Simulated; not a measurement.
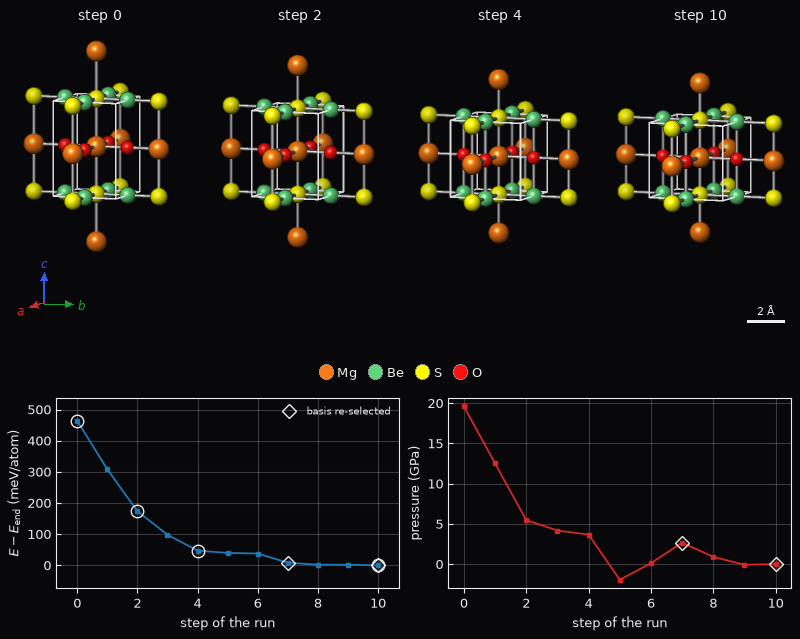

Frames of a relaxation of crystalline MgBe$_{2}$SO$_{2}$ (a generated structure, set up in P4/mmm) (coarse preliminary run), marked on the history of the run. Style: ball-and-stick. Shown: the cell of the calculation, slightly off an axis.

These are results of an electronic-structure code, DFT PBE, scalar-relativistic, plane waves, PAW, not measurements.

The input:
```yaml
crystal:
  lattice:
    - [3.68249204, 0.0, 0.0]
    - [0.0, 3.68249204, 0.0]
    - [0.0, 0.0, 5.2880065]
  atoms:
    - { symbol: Mg, position: [0.5, 0.5, 0.5] }
    - { symbol: Be, position: [0.0, 0.5, 0.0] }
    - { symbol: Be, position: [0.5, 0.0, 0.0] }
    - { symbol: S, position: [0.5, 0.5, 0.0] }
    - { symbol: O, position: [0.0, 0.5, 0.5], spin: 1.0 }
    - { symbol: O, position: [0.5, 0.0, 0.5], spin: 1.0 }
basis:
  ecutwfc: 420
kpoints:
  mp_grid: { grid: [6, 6, 4] }
hamiltonian:
  xc: pbe
scf:
  occupations: { method: gaussian, width: 0.1 }
  lower_state_search: "off"
output:
  forces: true
  stress: true
  eigenvalues: true
  populations: true
magnetization:
  spin_polarized: true
relax:
  adjacent_minimum: "off"
  f_tol: 0.04
  max_steps: 70
  cell: { stress_tol: 0.4 }
```

Command:
```bash
dft run input.yaml --threads 1 --pin off --max-ram 2560MiB --backend cpu --events-out ev --progress --plain --runs-dir out
```

### Describe the path.

No atom moves by more than 0.005 Å relative to the cell. The volume changes by +9.4 %, with a = b 3.682 → 4.351 Å (+18.2 %), c 5.288 → 4.142 Å (−21.7 %). Some distances before and after: Be2–O5 2.644 → 2.071 Å, Mg1–S4 2.644 → 2.071 Å, Mg1–O5 1.841 → 2.175 Å, Be2–S4 1.841 → 2.175 Å. The space group stays P4/mmm (No. 123). The energy falls by 464 meV per atom in 8 accepted moves (10 points after the start). All forces vanish by symmetry, so only the cell relaxes. Pressure: 19.60 GPa at the start and 0.02 GPa at the end. At 2 points the geometry stayed and the basis and grid were re-selected for the new cell (energy shift of 29.6 meV per atom at most each time). The program noted that the starting moments weren't kept. Cost: 52 s on 1 thread of Intel(R) Xeon(R) 6975P-C (Granite Rapids), on a shared host, peak memory 0.42 GiB. Energy changes below include the shifts from bases selected anew. From step 0 to 2: volume +2.0 %, energy −290 meV per atom. From step 2 to 4: volume −0.8 %, energy −127 meV per atom. From step 4 to 10: volume +8.1 %, energy −47.3 meV per atom.
